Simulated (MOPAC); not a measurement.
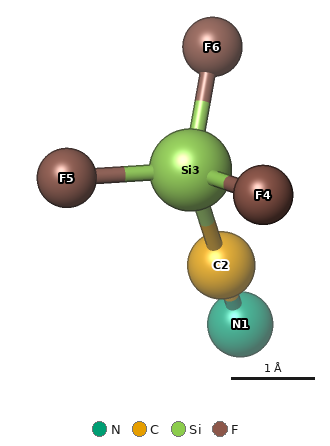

Fig. 1: The structure (ball-and-stick view, seen at an oblique angle; atoms are numbered from 1 in the order of the input). Bond lengths as drawn: C–N 1.14 Å, C–Si 1.85 Å and F–Si 1.58 Å.

# Energy and gradient calculation of CF$_{3}$NSi

CF$_{3}$NSi, SMILES N#C[Si](F)(F)F, computed with PM6, closed shell (MOPAC 23.2.5).

The geometry comes from this level: GFN2-xTB.

**The program's output**
```
MOPAC v23.2.5
PM6 CALCULATION RESULTS

 *  PM6        - The PM6 Hamiltonian to be used
 *  1SCF       - DO 1 SCF AND THEN STOP
 *  THREADS=1  - MULTI-THREADING NOT USED
 *  AUX        - OUTPUT AUXILIARY INFORMATION
 *  GRADIENTS  - ALL GRADIENTS TO BE PRINTED
 *  DISP       - PRINT DISPERSION AND HYDROGEN BOND ENERGIES
 *  BONDS      - FINAL BOND-ORDER MATRIX TO BE PRINTED
PM6 1SCF BONDS GRADIENTS DISP AUX(PRECISION=6) THREADS=1
 CF3NSi, PM6

   ATOM   CHEMICAL          X               Y               Z
  NUMBER   SYMBOL      (ANGSTROMS)     (ANGSTROMS)     (ANGSTROMS)

     1       N          2.18106000  *  -0.71842000  *   0.92778000  *
     2       C          1.17500000  *  -0.38697000  *   0.50026000  *
     3      Si         -0.45392000  *   0.14972000  *  -0.19298000  *
     4       F         -1.35258000  *  -1.08386000  *  -0.58860000  *
     5       F         -0.27637000  *   1.02886000  *  -1.48997000  *
     6       F         -1.27319000  *   1.01067000  *   0.84351000  *

          CARTESIAN COORDINATES

    NO.       ATOM           X           Y           Z

     1         N          2.1811     -0.7184      0.9278
     2         C          1.1750     -0.3870      0.5003
     3        Si         -0.4539      0.1497     -0.1930
     4         F         -1.3526     -1.0839     -0.5886
     5         F         -0.2764      1.0289     -1.4900
     6         F         -1.2732      1.0107      0.8435

           Empirical Formula: C N Si F3  =     6 atoms

      MOLECULAR POINT GROUP   :   C3v

      RHF CALCULATION, NO. OF DOUBLY OCCUPIED LEVELS = 17

 -------------------------------------------------------------------------------
 PM6 1SCF BONDS GRADIENTS DISP AUX(PRECISION=6) THREADS=1
 CF3NSi, PM6

     1SCF WAS SPECIFIED, SO BFGS WAS NOT USED
     SCF FIELD WAS ACHIEVED

                              PM6 CALCULATION

          FINAL HEAT OF FORMATION =       -256.37581 KCAL/MOL =   -1072.67638 KJ/MOL

          TOTAL ENERGY            =     -41362.31792 KCAL/MOL = ELECTRONIC ENERGY + CORE-CORE REPULSION
          ENERGY OF ATOMS         =      41105.94211 KCAL/MOL
                              SUM =       -256.37581 KCAL/MOL
          DISPERSION ENERGY       =          0.00000 KCAL/MOL
                              SUM =       -256.37581 KCAL/MOL = FINAL HEAT OF FORMATION

          TOTAL ENERGY            =      -1793.63987 EV
          ELECTRONIC ENERGY       =      -4191.75671 EV
          CORE-CORE REPULSION     =       2398.11685 EV
          COSMO AREA              =        115.32 SQUARE ANGSTROMS
          COSMO VOLUME            =        101.52 CUBIC ANGSTROMS

          GRADIENT NORM           =         87.42290          =       35.69025 PER ATOM
          IONIZATION POTENTIAL    =         12.301651 EV
          HOMO LUMO ENERGIES (EV) =        -12.302 -0.483
          NO. OF FILLED LEVELS    =         17
          MOLECULAR WEIGHT        =        111.0984         POINT GROUP:  C3v

          MOLECULAR DIMENSIONS (Angstroms)

            Atom       Atom       Distance
            F     5    N     1     3.86490
            F     6    F     4     2.53856
            F     4    N     1     2.03208

          SCF CALCULATIONS        =          1

          WALL-CLOCK TIME         =      0.016 SECONDS
          COMPUTATION TIME        =      0.014 SECONDS

          LARGEST ATOMIC GRADIENTS

          Atom     Label                     Cartesian Gradients           Cartesian Coordinates       |Gradient|
                                           X          Y          Z        X          Y          Z

             2       C                  60.438    -19.944     25.763    1.17500   -0.38697    0.50026     68.661
             1       N                 -42.261     13.891    -17.965    2.18106   -0.71842    0.92778     47.976
             6       F                  -8.711      8.050      8.319   -1.27319    1.01067    0.84351     14.488
             5       F                  -0.160      8.164    -11.961   -0.27637    1.02886   -1.48997     14.482
             4       F                  -9.345    -10.125     -4.161   -1.35258   -1.08386   -0.58860     14.393
             3      Si                   0.038     -0.037      0.005   -0.45392    0.14972   -0.19298      0.053

       FINAL  POINT  AND  DERIVATIVES

   PARAMETER     ATOM    TYPE            VALUE        GRADIENT
      1          1  N    CARTESIAN X     2.181060    -42.260948  KCAL/ANGSTROM
      2          1  N    CARTESIAN Y    -0.718420     13.890504  KCAL/ANGSTROM
      3          1  N    CARTESIAN Z     0.927780    -17.964886  KCAL/ANGSTROM
      4          2  C    CARTESIAN X     1.175000     60.438466  KCAL/ANGSTROM
      5          2  C    CARTESIAN Y    -0.386970    -19.943632  KCAL/ANGSTROM
      6          2  C    CARTESIAN Z     0.500260     25.763363  KCAL/ANGSTROM
      7          3 Si    CARTESIAN X    -0.453920      0.037577  KCAL/ANGSTROM
      8          3 Si    CARTESIAN Y     0.149720     -0.036688  KCAL/ANGSTROM
      9          3 Si    CARTESIAN Z    -0.192980      0.005029  KCAL/ANGSTROM
     10          4  F    CARTESIAN X    -1.352580     -9.344519  KCAL/ANGSTROM
     11          4  F    CARTESIAN Y    -1.083860    -10.124921  KCAL/ANGSTROM
     12          4  F    CARTESIAN Z    -0.588600     -4.161466  KCAL/ANGSTROM
     13          5  F    CARTESIAN X    -0.276370     -0.159600  KCAL/ANGSTROM
     14          5  F    CARTESIAN Y     1.028860      8.164242  KCAL/ANGSTROM
     15          5  F    CARTESIAN Z    -1.489970    -11.960708  KCAL/ANGSTROM
     16          6  F    CARTESIAN X    -1.273190     -8.710975  KCAL/ANGSTROM
     17          6  F    CARTESIAN Y     1.010670      8.050495  KCAL/ANGSTROM
     18          6  F    CARTESIAN Z     0.843510      8.318669  KCAL/ANGSTROM

   ATOM   CHEMICAL          X               Y               Z
  NUMBER   SYMBOL      (ANGSTROMS)     (ANGSTROMS)     (ANGSTROMS)

     1       N          2.18106000  *  -0.71842000  *   0.92778000  *
     2       C          1.17500000  *  -0.38697000  *   0.50026000  *
     3      Si         -0.45392000  *   0.14972000  *  -0.19298000  *
     4       F         -1.35258000  *  -1.08386000  *  -0.58860000  *
     5       F         -0.27637000  *   1.02886000  *  -1.48997000  *
     6       F         -1.27319000  *   1.01067000  *   0.84351000  *

                             CARTESIAN COORDINATES

   1    N        2.181060000    -0.718420000     0.927780000
   2    C        1.175000000    -0.386970000     0.500260000
   3   Si       -0.453920000     0.149720000    -0.192980000
   4    F       -1.352580000    -1.083860000    -0.588600000
   5    F       -0.276370000     1.028860000    -1.489970000
   6    F       -1.273190000     1.010670000     0.843510000

           Empirical Formula: C N Si F3  =     6 atoms

      MOLECULAR POINT GROUP   :   C3v

                  EIGENVALUES
 -41.76267 -41.76026 -41.37341 -31.87090 -19.56037 -17.15591 -16.91499 -16.91346
 -16.54205 -16.24328 -16.24174 -16.04686 -16.04551 -15.55958 -13.97149 -13.97128
 -12.30165  -0.48259  -0.48159  -0.18261   0.69457   0.69567   0.80801   1.90736
   1.90754   3.18363   3.56251   3.56333   5.70954

              NET ATOMIC CHARGES AND DIPOLE CONTRIBUTIONS

  ATOM NO.   TYPE          CHARGE      No. of ELECS.   s-Pop       p-Pop       d-Pop
    1          N          -0.157199        5.1572     1.79352     3.36368
    2          C          -0.096784        4.0968     1.21321     2.88358
    3         Si           0.988564        3.0114     0.82218     0.88243     1.30682
    4          F          -0.244717        7.2447     1.93132     5.31340
    5          F          -0.244911        7.2449     1.93136     5.31355
    6          F          -0.244953        7.2450     1.93137     5.31358
 DIPOLE           X         Y         Z       TOTAL
 POINT-CHG.    -0.935     0.308    -0.397     1.062
 HYBRID        -0.488     0.162    -0.207     0.554
 SUM           -1.423     0.470    -0.604     1.616

          ATOMIC ORBITAL ELECTRON POPULATIONS

     Atom    s        px        py        pz      x^2-y^2     xz        z^2       yz        xy
    1  N   1.79352   1.21417   1.06888   1.08064
    2  C   1.21321   1.01764   0.92940   0.93654
    3 Si   0.82218   0.36518   0.25408   0.26317   0.22822   0.25117   0.24004   0.31123   0.27615
    4  F   1.93132   1.78160   1.67692   1.85487
    5  F   1.93136   1.85600   1.78241   1.67514
    6  F   1.93137   1.79689   1.78611   1.73059

          BONDING CONTRIBUTION OF EACH M.O.

  0.3207  0.3205  0.2896  1.5739  1.3517  0.9134  0.5996  0.5995  0.8148  1.0135
  1.0134  0.6267  0.6265  0.2548  1.9674  1.9673  0.9533 -0.8253 -0.8258 -2.0109
 -0.7882 -0.7886 -0.8774 -1.5856 -1.5854 -1.4735 -1.2391 -1.2391 -1.9676

            (VALENCIES)   BOND ORDERS

     1  N     (3.018)     2  C 2.918     3 Si 0.084

     2  C     (3.857)     1  N 2.918     3 Si 0.904     5  F 0.011     4  F 0.011     6  F 0.011

     3 Si     (4.592)     4  F 1.202     5  F 1.201     6  F 1.201     2  C 0.904     1  N 0.084

     4  F     (1.247)     3 Si 1.202     5  F 0.014     6  F 0.014     2  C 0.011

     5  F     (1.246)     3 Si 1.201     4  F 0.014     6  F 0.014     2  C 0.011

     6  F     (1.246)     3 Si 1.201     4  F 0.014     5  F 0.014     2  C 0.011

 *                    *
 * JOB ENDED NORMALLY *
 *                    *

 TOTAL JOB TIME:             0.03 SECONDS

 == MOPAC DONE ==
```

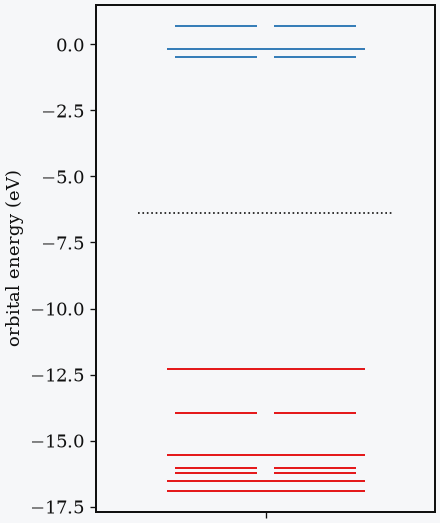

Fig. 2: Orbital energies near the frontier; the dotted line parts filled from empty levels, and levels within 0.02 eV of each other stand side by side. Highest filled −12.30 eV, lowest empty −0.48 eV, 11.82 eV apart.

This output came from the following input.

**The input (calc.mop)**
```
PM6 1SCF BONDS GRADIENTS DISP AUX(PRECISION=6) THREADS=1
CF3NSi, PM6

N      2.181060 1    -0.718420 1     0.927780 1
C      1.175000 1    -0.386970 1     0.500260 1
Si    -0.453920 1     0.149720 1    -0.192980 1
F     -1.352580 1    -1.083860 1    -0.588600 1
F     -0.276370 1     1.028860 1    -1.489970 1
F     -1.273190 1     1.010670 1     0.843510 1
```

Launch command:
```bash
mopac calc.mop
```

**Results in brief**

- outcome: converged
- total energy: −65.915049 hartree
- dispersion energy: 0.000000 hartree
- heat of formation: −256.38 kcal/mol
- basis functions: 29
- largest force: 2.977 eV/Å
- HOMO: −12.30 eV
- LUMO: −0.48 eV
- dipole moment: 1.62 D
- hardware: 1 thread of AMD EPYC (Zen 3), 64 GiB of memory available, shared host
- peak memory: 0.11 GiB

MOPAC's energies along a path are heats of formation.
